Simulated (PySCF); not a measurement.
**C$_{8}$H$_{7}$FO$_{2}$ (SMILES CCC1=C(F)C(=O)C=CC1=O): density, localisation and related maps**

```yaml
atoms:
  - { symbol: C, position_ang: [-2.4695, -0.1889, 0.4940] }
  - { symbol: C, position_ang: [-1.6202, 0.4220, -0.6254] }
  - { symbol: C, position_ang: [-0.1648, 0.2312, -0.3354] }
  - { symbol: C, position_ang: [0.6188, 1.1965, 0.1753] }
  - { symbol: F, position_ang: [0.1166, 2.4173, 0.4171] }
  - { symbol: C, position_ang: [2.0514, 1.0400, 0.5120] }
  - { symbol: O, position_ang: [2.7220, 1.9403, 0.9667] }
  - { symbol: C, position_ang: [2.5917, -0.3086, 0.2477] }
  - { symbol: C, position_ang: [1.8413, -1.2883, -0.2560] }
  - { symbol: C, position_ang: [0.4135, -1.1090, -0.5948] }
  - { symbol: O, position_ang: [-0.2446, -2.0129, -1.0662] }
  - { symbol: H, position_ang: [-3.5238, -0.0472, 0.2737] }
  - { symbol: H, position_ang: [-2.2453, 0.2871, 1.4459] }
  - { symbol: H, position_ang: [-2.2723, -1.2545, 0.5775] }
  - { symbol: H, position_ang: [-1.8437, 1.4849, -0.7188] }
  - { symbol: H, position_ang: [-1.8580, -0.0831, -1.5632] }
  - { symbol: H, position_ang: [3.6363, -0.4465, 0.4888] }
  - { symbol: H, position_ang: [2.2418, -2.2738, -0.4505] }
```

Geometry: GFN2-xTB.

The calculation used PySCF 2.14.0, PBE0/pcSseg-1, SCF density, gas phase, non-relativistic.

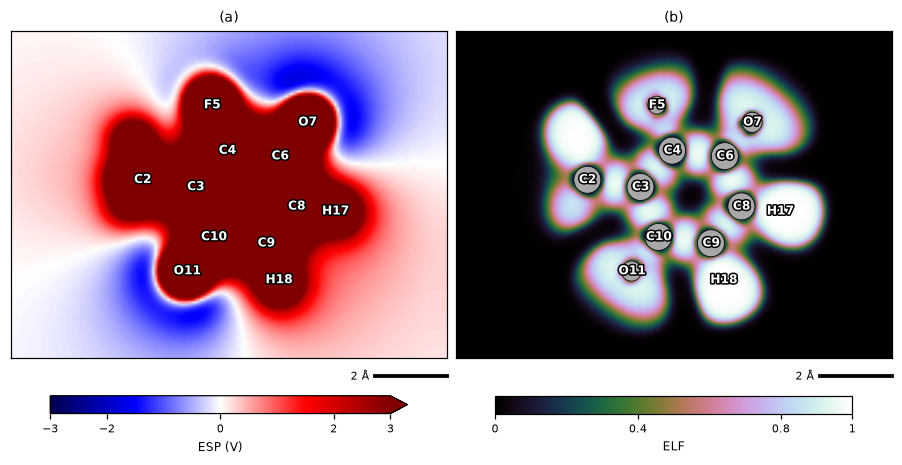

Figure 1. (a) molecular electrostatic potential; (b) ELF on the plane of atoms C9, C8 and H17. Grey discs cover the atomic cores in the ELF map.

**Describe what can be read from this map.**

The section cuts through C, F, O and H sites. C–O (1.21 Å): the ELF peaks at about 0.85 between the atoms; a short, multiple covalent bond. C–C (1.33 Å): the ELF peaks at about 0.95 between the atoms: a short, multiple covalent bond. C–F (1.34 Å): the ELF peaks at about 0.85 between the atoms: a polar covalent bond. C–H (1.08 Å): the ELF climbs to about 1 towards the hydrogen, as it does in any bond to H: an ordinary covalent bond to hydrogen. C–C (1.48 Å): the ELF peaks at about 0.95 between the atoms (localised, covalent bonding). The ELF also peaks beside O11, O7 and F5, away from the bonds: lone-pair regions. In this plane, outside the dense part of the molecule, the potential is most negative (−1.8 V) near O7.

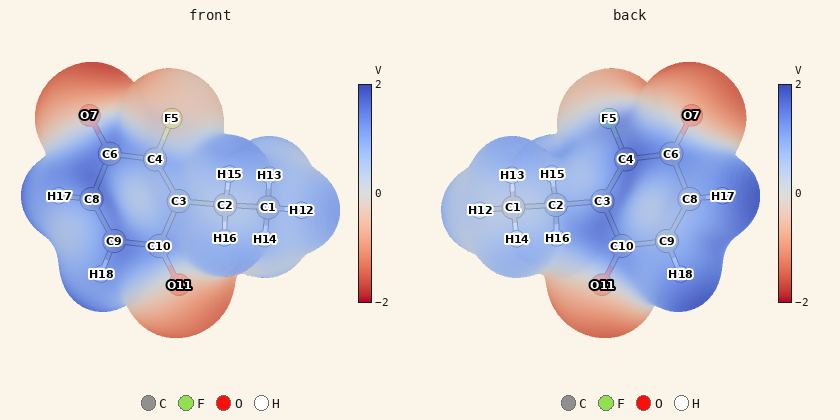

Figure 2. The electrostatic potential painted on the density surface at 0.004 e/bohr³, seen from the front and from behind; the colour scale runs from red (negative) to blue (positive).

**Describe the electrostatic potential map.**

The most negative region (about −1.6 V) lies over O7, the most positive (about +1.8 V) over H17 and H18. O7 is a likely acceptor of a hydrogen bond.

**How polar is the molecule by this calculation?**

Its dipole moment is 1.38 D.

Run time: the PBE0/pcSseg-1 NMR shielding run behind this (18 atoms in its input) took 93 s of wall time on one thread of Arm Neoverse N1, with a peak memory of 1 GiB. The host was shared with other jobs.
